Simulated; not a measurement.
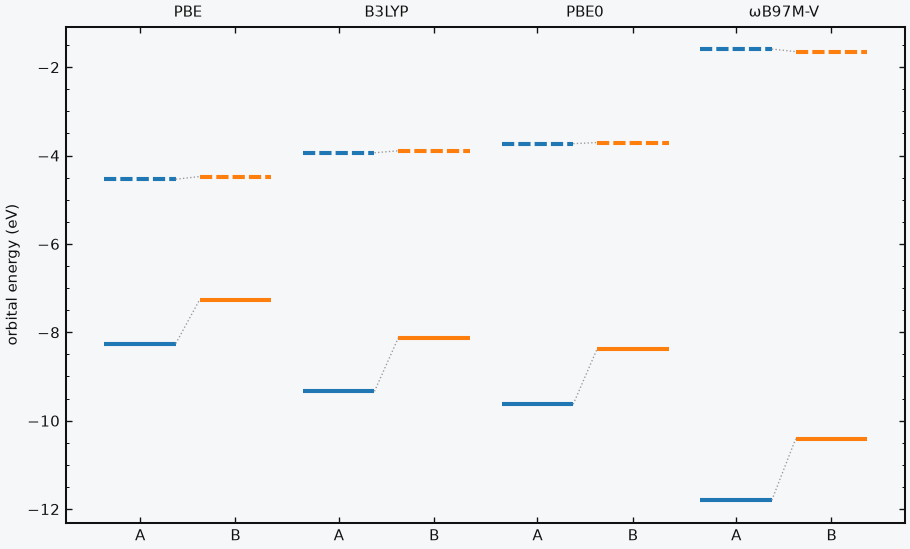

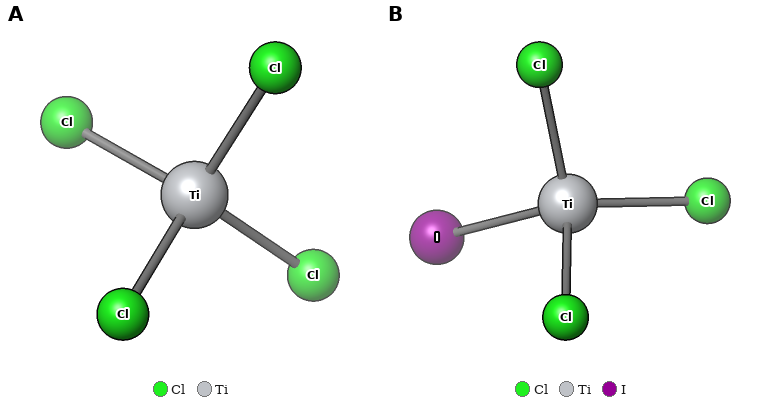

One change: A, TiCl₄ (SMILES [Cl][Ti]([Cl])([Cl])[Cl]), becomes B, TiICl₃ (SMILES [Cl][Ti]([Cl])([Cl])[I]). Cl on Ti is replaced by I. HOMO (solid) and LUMO (dashed) computed in def2-TZVPP at PBE0-D4/def2-TZVP geometries, both minima by their frequencies, gas phase.

### What does the change do to HOMO and LUMO?

PBE: the HOMO rises by 0.99 eV, the LUMO rises by 0.06 eV, and the separation goes from 3.72 to 2.79 eV. B3LYP: the HOMO rises by 1.21 eV, the LUMO rises by 0.04 eV, and the separation goes from 5.40 to 4.23 eV. PBE0: the HOMO rises by 1.25 eV, the LUMO rises by 0.03 eV, and the separation goes from 5.90 to 4.68 eV. ωB97M-V: the HOMO rises by 1.39 eV, the LUMO falls by 0.06 eV, and the separation goes from 10.21 to 8.76 eV.

### Do the functionals agree on the effect?

They agree on the larger shifts, and differ in sign only where the shift is under 0.1 eV; the HOMO shift lies between 0.99 and 1.39 eV and the LUMO shift between −0.06 and 0.06 eV, while the separations themselves differ by up to 6.5 eV between functionals.

Known limits of this run: core potentials past krypton; spin-orbit coupling is left out, and with I it can shift these values.
